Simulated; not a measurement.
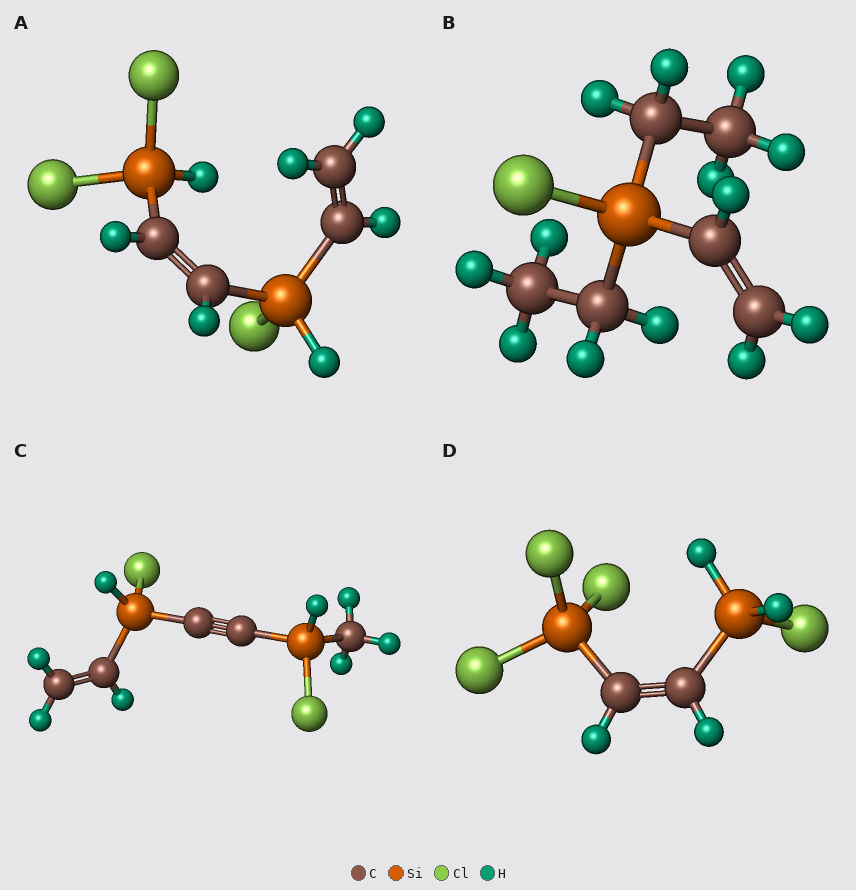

The picture comes from a calculation with the program.

**Which panel belongs to which SMILES?**
(1) C=C[Si@H](Cl)/C=C\[SiH](Cl)Cl
(2) C=C[Si@H](Cl)C#C[Si@H](C)Cl
(3) Cl[SiH2]/C=C\[Si](Cl)(Cl)Cl
(4) C=C[Si](Cl)(CC)CC

A is (1), B is (4), C is (2), D is (3).

Run times: 4 timed runs behind this (inputs of 12 to 21 atoms) took 13 to 49 s of wall time each, on one NVIDIA H100 GPU, with 2 threads (processor not recorded). Some GPUs were shared with other jobs. The program was a development build.
